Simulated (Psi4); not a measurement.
Energy and gradient calculation, with input and output: SOF2

The run: energy and gradient calculation of SOF2, multiplicity 3. Method and program: PBE0/aug-cc-pVDZ, UKS (Psi4 1.11).

The geometry is that of the parent species in another charge or spin state. The geometry comes from this level: PBE0-D4/def2-TZVP.

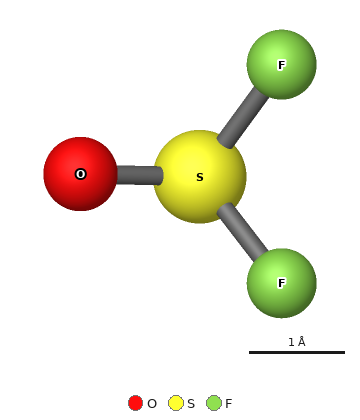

*The structure as given in the input (ball-and-stick view, seen on its broad side).*

Bond lengths as drawn: F–S 1.59 Å and O–S 1.42 Å.

## The input (calc.in)
```
memory 1.6 GB

molecule m {
  0 3
  O
  S 1 1.418942
  F 2 1.587883 1 106.45498
  F 2 1.587906 1 106.44924 3 -98.30188
  units angstrom
  symmetry c1
  no_reorient
  no_com
}

set basis aug-cc-pVDZ
set reference uks
set puream true
set e_convergence 1e-09
set d_convergence 1e-08
set scf_type pk
set dft_radial_points 99
set dft_spherical_points 590
set maxiter 200

e, wfn = gradient('pbe0', return_wfn=True)
oeprop(wfn, 'WIBERG_LOWDIN_INDICES', 'DIPOLE', 'MULLIKEN_CHARGES', title='PBE0')
```

Machine: 1 thread of Intel Xeon @ 2.90GHz (Ice Lake), 64 GiB of memory available, shared host.

Command:
```bash
psi4 -n 1 calc.in calc.out
```

## Log
```
Psi4 1.11 release

gradient() will perform analytic gradient computation.

   => Loading Basis Set <=

    Name: AUG-CC-PVDZ
    Role: ORBITAL
    Keyword: BASIS

         ---------------------------------------------------------
                                   SCF
                              UKS Reference
                        1 Threads,   1525 MiB Core
         ---------------------------------------------------------

  ==> Geometry <==

    Molecular point group: c1
    Full point group: C1

    Geometry (in Angstrom), charge = 0, multiplicity = 3:

       Center              X                  Y                   Z               Mass
    ------------   -----------------  -----------------  -----------------  -----------------
         O            0.333044380766     0.287959380643    -1.353703223484    15.994914619570
         S            0.333044380766     0.287959380643     0.065238776516    31.972071174400
         F            0.333044380766    -1.234888065141     0.515025479921    18.998403162730
         F           -1.173911633877     0.507850987223     0.514879428728    18.998403162730

  Running in c1 symmetry.

  Rotational constants: A =      0.28509  B =      0.27837  C =      0.16483 [cm^-1]
  Rotational constants: A =   8546.79340  B =   8345.33296  C =   4941.51737 [MHz]
  Nuclear repulsion =  193.929513181049799

  Charge       = 0
  Multiplicity = 3
  Electrons    = 42
  Nalpha       = 22
  Nbeta        = 20

  ==> Algorithm <==

  SCF Algorithm Type is PK.
  DIIS enabled.
  MOM disabled.
  Fractional occupation disabled.
  Guess Type is SAD.
  Energy threshold   = 1.00e-09
  Density threshold  = 1.00e-08
  Integral threshold = 1.00e-12

  ==> Primary Basis <==

  Basis Set: AUG-CC-PVDZ
    Blend: AUG-CC-PVDZ
    Number of shells: 38
    Number of basis functions: 96
    Number of Cartesian functions: 104
    Spherical Harmonics?: true
    Max angular momentum: 2

  ==> DFT Potential <==

   => LibXC <=

    Version 7.1.2

   => Composite Functional: PBE0 <=

    PBE0 Hyb-GGA Exchange-Correlation Functional

    Deriv               =              1
    GGA                 =           TRUE
    Meta                =          FALSE

    Exchange Hybrid     =           TRUE
    MP2 Hybrid          =          FALSE

   => Exchange Functionals <=

    0.7500   Perdew, Burke & Ernzerhof

   => Exact (HF) Exchange <=

    0.2500               HF

   => Correlation Functionals <=

    1.0000   Perdew, Burke & Ernzerhof

   => LibXC Density Thresholds  <==

    XC_HYB_GGA_XC_PBEH:  1.00E-15

   => Molecular Quadrature <=

    Radial Scheme          =       TREUTLER
    Pruning Scheme         =           NONE
    Nuclear Scheme         =       TREUTLER

    Blocking Scheme        =         OCTREE
    BS radius alpha        =              1
    Pruning alpha          =              1
    Radial Points          =             99
    Spherical Points       =            590
    Total Points           =         227964
    Total Blocks           =           1708
    Max Points             =            256
    Max Functions          =             96
    Weights Tolerance      =       1.00E-15

  ==> Integral Setup <==

  Using in-core PK algorithm.
   Calculation information:
      Number of atoms:                   4
      Number of AO shells:              38
      Number of primitives:            128
      Number of atomic orbitals:       104
      Number of basis functions:        96

      Integral cutoff                 1.00e-12
      Number of threads:                 1

  Performing in-core PK
  Using 21682992 doubles for integral storage.
  We computed 274293 shell quartets total.
  Whereas there are 274911 unique shell quartets.

  ==> DiskJK: Disk-Based J/K Matrices <==

    J tasked:                  Yes
    K tasked:                  Yes
    wK tasked:                  No
    Memory [MiB]:              648
    Schwarz Cutoff:          1E-12

  Cached 50.0% of DFT collocation blocks in 0.283 [GiB].

  Minimum eigenvalue in the overlap matrix is 2.0791003496E-03.
  Reciprocal condition number of the overlap matrix is 3.4396401019E-04.
    Using symmetric orthogonalization.

  ==> Pre-Iterations <==

  SCF Guess: Superposition of Atomic Densities via on-the-fly atomic UHF (no occupation information).

   -------------------------
    Irrep   Nso     Nmo
   -------------------------
     A         96      96
   -------------------------
    Total      96      96
   -------------------------

  ==> Iterations <==

                        Total Energy        Delta E     RMS |[F,P]|

   @UKS iter SAD:  -672.75105323723574   -6.72751e+02   0.00000e+00
   @UKS iter   1:  -672.30306275369207    4.47990e-01   7.25979e-03 DIIS/ADIIS
   @UKS iter   2:  -671.58632777891376    7.16735e-01   1.51169e-02 DIIS/ADIIS
   @UKS iter   3:  -672.47238822931070   -8.86060e-01   2.43797e-03 DIIS/ADIIS
   @UKS iter   4:  -672.48717665104925   -1.47884e-02   1.31792e-03 DIIS/ADIIS
   @UKS iter   5:  -672.49279056621413   -5.61392e-03   2.67188e-04 DIIS/ADIIS
   @UKS iter   6:  -672.49315494393056   -3.64378e-04   1.39292e-04 DIIS/ADIIS
   @UKS iter   7:  -672.49331099425854   -1.56050e-04   4.33054e-05 DIIS
   @UKS iter   8:  -672.49333520862740   -2.42144e-05   2.30426e-05 DIIS
   @UKS iter   9:  -672.49334077437356   -5.56575e-06   9.17255e-06 DIIS
   @UKS iter  10:  -672.49334156571592   -7.91342e-07   2.24802e-06 DIIS
   @UKS iter  11:  -672.49334161580680   -5.00909e-08   1.27978e-06 DIIS
   @UKS iter  12:  -672.49334162203138   -6.22458e-09   4.09907e-07 DIIS
   @UKS iter  13:  -672.49334162279683   -7.65453e-10   1.76417e-07 DIIS
   @UKS iter  14:  -672.49334162315824   -3.61410e-10   2.61913e-08 DIIS
   @UKS iter  15:  -672.49334162316245   -4.20641e-12   1.32037e-08 DIIS
   @UKS iter  16:  -672.49334162316427   -1.81899e-12   4.05049e-09 DIIS
  Energy and wave function converged.

  ==> Post-Iterations <==

   Electrons on quadrature grid:
      Nalpha   =   21.9999992559 ; deviation = -7.441e-07
      Nbeta    =   19.9999991435 ; deviation = -8.565e-07
      Ntotal   =   41.9999983993 ; deviation = -1.601e-06

   @Spin Contamination Metric:   1.036022655E-02
   @S^2 Expected:                2.000000000E+00
   @S^2 Observed:                2.010360227E+00
   @S   Expected:                1.000000000E+00
   @S   Observed:                1.000000000E+00

    Orbital Energies [Eh]
    ---------------------

    Alpha Occupied:

       1A    -89.286726     2A    -24.858792     3A    -24.858774
       4A    -19.323515     5A     -8.233147     6A     -6.170355
       7A     -6.167767     8A     -6.167552     9A     -1.356778
      10A     -1.295911    11A     -1.186390    12A     -0.785563
      13A     -0.645024    14A     -0.613030    15A     -0.584378
      16A     -0.530790    17A     -0.514522    18A     -0.482740
      19A     -0.464943    20A     -0.442343    21A     -0.416901
      22A     -0.156915

    Alpha Virtual:

      23A     -0.026335    24A      0.024328    25A      0.024810
      26A      0.052292    27A      0.061796    28A      0.096081
      29A      0.143012    30A      0.151707    31A      0.161997
      32A      0.163693    33A      0.182308    34A      0.220326
      35A      0.244358    36A      0.251643    37A      0.263015
      38A      0.288223    39A      0.299885    40A      0.331307
      41A      0.336283    42A      0.377647    43A      0.383329
      44A      0.419117    45A      0.488312    46A      0.589490
      47A      0.689720    48A      0.739003    49A      0.767695
      50A      0.774998    51A      0.791176    52A      0.869125
      53A      0.876760    54A      0.891330    55A      0.953270
      56A      1.005077    57A      1.059640    58A      1.073250
      59A      1.080936    60A      1.111869    61A      1.116427
      62A      1.214582    63A      1.275933    64A      1.314789
      65A      1.316289    66A      1.321542    67A      1.340913
      68A      1.368573    69A      1.390486    70A      1.436146
      71A      1.463912    72A      1.511600    73A      1.549526
      74A      1.656653    75A      1.675628    76A      1.862346
      77A      1.962158    78A      1.970539    79A      2.627419
      80A      2.854966    81A      2.868449    82A      3.174280
      83A      3.185888    84A      3.249450    85A      3.287898
      86A      3.454067    87A      4.354676    88A      4.403960
      89A      4.418963    90A      4.455834    91A      4.479702
      92A      4.510746    93A      4.549767    94A      4.553008
      95A      4.604847    96A      4.717795

    Beta Occupied:

       1A    -89.280450     2A    -24.850363     3A    -24.850343
       4A    -19.306260     5A     -8.225931     6A     -6.166292
       7A     -6.159543     8A     -6.151982     9A     -1.335790
      10A     -1.274191    11A     -1.149862    12A     -0.743346
      13A     -0.604052    14A     -0.570745    15A     -0.563219
      16A     -0.503222    17A     -0.496711    18A     -0.473342
      19A     -0.425101    20A     -0.406766

    Beta Virtual:

      21A     -0.248377    22A     -0.003173    23A      0.008373
      24A      0.035164    25A      0.044101    26A      0.074057
      27A      0.075334    28A      0.116882    29A      0.150332
      30A      0.162953    31A      0.170452    32A      0.172307
      33A      0.190276    34A      0.230569    35A      0.249332
      36A      0.257495    37A      0.270096    38A      0.306167
      39A      0.314938    40A      0.350940    41A      0.353597
      42A      0.399953    43A      0.405300    44A      0.451582
      45A      0.508399    46A      0.614730    47A      0.696285
      48A      0.758845    49A      0.779621    50A      0.799149
      51A      0.819753    52A      0.887552    53A      0.897334
      54A      0.913384    55A      0.994321    56A      1.025159
      57A      1.073047    58A      1.090132    59A      1.104217
      60A      1.119513    61A      1.128024    62A      1.217646
      63A      1.298548    64A      1.323360    65A      1.329412
      66A      1.332755    67A      1.351424    68A      1.388298
      69A      1.403886    70A      1.453217    71A      1.480755
      72A      1.525492    73A      1.565275    74A      1.667627
      75A      1.685353    76A      1.873944    77A      1.975501
      78A      1.981842    79A      2.645497    80A      2.870163
      81A      2.886459    82A      3.221596    83A      3.231965
      84A      3.284477    85A      3.303832    86A      3.478070
      87A      4.365230    88A      4.408886    89A      4.433265
      90A      4.461964    91A      4.497361    92A      4.531175
      93A      4.570797    94A      4.571275    95A      4.619939
      96A      4.728554

    Final Occupation by Irrep:
              A
    DOCC [    20 ]
    SOCC [     2 ]
    NA   [    22 ]
    NB   [    20 ]

  @UKS Final Energy:  -672.49334162316427

   => Energetics <=

    Nuclear Repulsion Energy =            193.9295131810497992
    One-Electron Energy =               -1315.3042758743658851
    Two-Electron Energy =                 490.3810337559958725
    DFT Exchange-Correlation Energy =     -41.4996126858439496
    Empirical Dispersion Energy =           0.0000000000000000
    VV10 Nonlocal Energy =                  0.0000000000000000
    Total Energy =                       -672.4933416231642695

  UHF NO Occupations:
  HONO-2 :   20  A 1.9967268
  HONO-1 :   21  A 1.0000000
  HONO-0 :   22  A 1.0000000
  LUNO+0 :   23  A 0.0032732
  LUNO+1 :   24  A 0.0007991
  LUNO+2 :   25  A 0.0004614
  LUNO+3 :   26  A 0.0002684

Computation Completed

Properties will be evaluated at   0.000000,   0.000000,   0.000000 [a0]

Properties computed using the SCF density matrix

 Multipole Moments:

 ------------------------------------------------------------------------------------
     Multipole            Electronic (a.u.)      Nuclear  (a.u.)        Total (a.u.)
 ------------------------------------------------------------------------------------

 L = 1.  Multiply by 2.5417464519 to convert [e a0] to [Debye]
 Dipole X            :         -0.6452891            0.8036247            0.1583355
 Dipole Y            :         -0.5579535            0.6948361            0.1368826
 Dipole Z            :          1.2896298           -0.9763481            0.3132816
 Magnitude           :                                                    0.3767657

 ------------------------------------------------------------------------------------

	total time  =         26 seconds =       0.43 minutes

         ------------------------------------------------------------
                                   SCF GRAD
         ------------------------------------------------------------

  ==> Geometry <==

    Molecular point group: c1
    Full point group: C1

    Geometry (in Angstrom), charge = 0, multiplicity = 3:

       Center              X                  Y                   Z               Mass
    ------------   -----------------  -----------------  -----------------  -----------------
         O            0.333044380766     0.287959380643    -1.353703223484    15.994914619570
         S            0.333044380766     0.287959380643     0.065238776516    31.972071174400
         F            0.333044380766    -1.234888065141     0.515025479921    18.998403162730
         F           -1.173911633877     0.507850987223     0.514879428728    18.998403162730

  Nuclear repulsion =  193.929513181049799

  ==> Basis Set <==

  Basis Set: AUG-CC-PVDZ
    Blend: AUG-CC-PVDZ
    Number of shells: 38
    Number of basis functions: 96
    Number of Cartesian functions: 104
    Spherical Harmonics?: true
    Max angular momentum: 2

  ==> DirectJKGrad: Integral-Direct SCF Gradients <==

    Gradient:                    1
    J tasked:                  Yes
    K tasked:                  Yes
    wK tasked:                  No
    Integrals threads:           1
    Schwarz Cutoff:          1E-12

  ==> DFT Potential <==

   => LibXC <=

    Version 7.1.2

   => Composite Functional: PBE0 <=

    PBE0 Hyb-GGA Exchange-Correlation Functional

    Deriv               =              1
    GGA                 =           TRUE
    Meta                =          FALSE

    Exchange Hybrid     =           TRUE
    MP2 Hybrid          =          FALSE

   => Exchange Functionals <=

    0.7500   Perdew, Burke & Ernzerhof

   => Exact (HF) Exchange <=

    0.2500               HF

   => Correlation Functionals <=

    1.0000   Perdew, Burke & Ernzerhof

   => LibXC Density Thresholds  <==

    XC_HYB_GGA_XC_PBEH:  1.00E-15

   => Molecular Quadrature <=

    Radial Scheme          =       TREUTLER
    Pruning Scheme         =           NONE
    Nuclear Scheme         =       TREUTLER

    Blocking Scheme        =         OCTREE
    BS radius alpha        =              1
    Pruning alpha          =              1
    Radial Points          =             99
    Spherical Points       =            590
    Total Points           =         227964
    Total Blocks           =           1708
    Max Points             =            256
    Max Functions          =             96
    Weights Tolerance      =       1.00E-15

  -Total Gradient:
     Atom            X                  Y                   Z
    ------   -----------------  -----------------  -----------------
       1       -0.002629398747    -0.002283210845     0.133862276008
       2       -0.094941748298    -0.082061786417    -0.070649527861
       3        0.025638538120     0.068881547207    -0.031608628848
       4        0.071881300894     0.015420200293    -0.031600427327

	total time  =         14 seconds =       0.23 minutes

Properties will be evaluated at   0.000000,   0.000000,   0.000000 [a0]

Properties computed using the PBE0 density matrix

 Multipole Moments:

 ------------------------------------------------------------------------------------
     Multipole            Electronic (a.u.)      Nuclear  (a.u.)        Total (a.u.)
 ------------------------------------------------------------------------------------

 L = 1.  Multiply by 2.5417464519 to convert [e a0] to [Debye]
 Dipole X            :         -0.6452891            0.8036247            0.1583355
 Dipole Y            :         -0.5579535            0.6948361            0.1368826
 Dipole Z            :          1.2896298           -0.9763481            0.3132816
 Magnitude           :                                                    0.3767657

 ------------------------------------------------------------------------------------
  Mulliken Charges: (a.u.)
   Center  Symbol    Alpha    Beta     Spin     Total
       1     O     4.49959  3.96853  0.53106 -0.46812
       2     S     7.98432  6.74178  1.24255  1.27390
       3     F     4.75803  4.64486  0.11317 -0.40289
       4     F     4.75805  4.64484  0.11322 -0.40289

   Total alpha = 22.00000, Total beta = 20.00000, Total charge = -0.00000

  Wiberg Bond Indices using Orthogonal Lowdin Orbitals:

  Total Bond Index:
  Irrep: 1 Size: 4 x 4

                 1                   2                   3                   4

    1     0.00000000000000     2.80199478788345     0.25802460092335     0.25804252963106
    2     2.80199478788345     0.00000000000000     1.68353369935675     1.68346828310140
    3     0.25802460092335     1.68353369935675     0.00000000000000     0.21466909710581
    4     0.25804252963106     1.68346828310140     0.21466909710581     0.00000000000000

  Alpha Contribution:
  Irrep: 1 Size: 4 x 4

                 1                   2                   3                   4

    1     0.00000000000000     1.38071779325725     0.10881966073439     0.10882727382103
    2     1.38071779325725     0.00000000000000     0.87079133714377     0.87074798080061
    3     0.10881966073439     0.87079133714377     0.00000000000000     0.10163591352136
    4     0.10882727382103     0.87074798080061     0.10163591352136     0.00000000000000

  Beta Contribution:
  Irrep: 1 Size: 4 x 4

                 1                   2                   3                   4

    1     0.00000000000000     1.42127699462620     0.14920494018896     0.14921525581003
    2     1.42127699462620     0.00000000000000     0.81274236221298     0.81272030230079
    3     0.14920494018896     0.81274236221298     0.00000000000000     0.11303318358445
    4     0.14921525581003     0.81272030230079     0.11303318358445     0.00000000000000

  Atomic Valences:

 #  #
 Irrep: 1
      1:    3.318061918437865
      2:    6.168996770341597
      3:    2.156227397385907
      4:    2.156179909838265

    Psi4 run time: 0:00:39.70
```

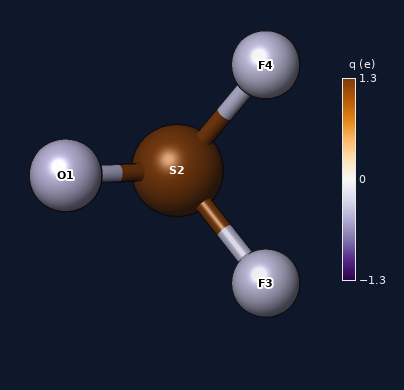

*Mulliken charges, as the colour of each atom (ball-and-stick view, seen on its broad side; atoms are numbered from 1 in the order of the input).*

By element: O −0.47, S +1.27 and F −0.40 e.

## Summary

- outcome: converged
- total energy: −672.493342 hartree
- basis functions: 96
- largest force: 7.405 eV/Å
- ⟨S²⟩: 2.010
- dipole moment: 0.96 D
- wall time: 41 s
- peak memory: 0.76 GiB
